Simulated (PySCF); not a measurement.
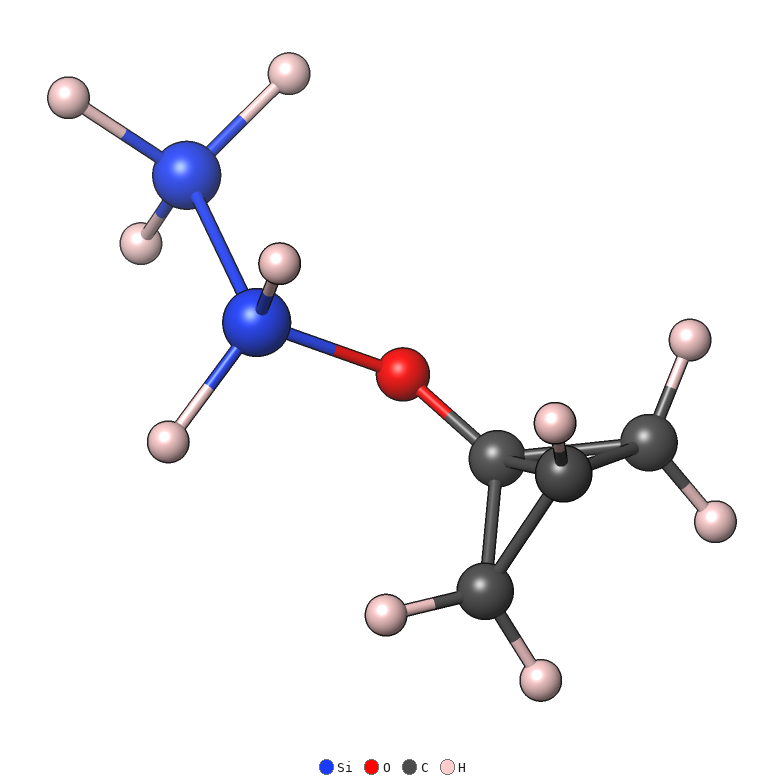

The geometry was computed by an optimisation with GFN2-xTB. No frequency run is at hand to confirm it as a minimum.

Describe the molecule.

The molecule is C₄H₁₀OSi₂. SMILES: `[SiH3][SiH2]O[C@]12C[C@H]1C2`. Independent rings (smallest set): 2 of 3 members. Among its groups: Si–H bond, Si–O bond. This geometry has C1 symmetry. Coordination, clear cases only: 2 Si tetrahedral; 1 O bent.

Run time: the TDDFT PBE0/def2-SVPD run behind this (17 atoms in its input) took 48 s of wall time on one thread of Arm Neoverse V2, with a peak memory of 0.87 GiB. The host was shared with other jobs, which can slow a run.
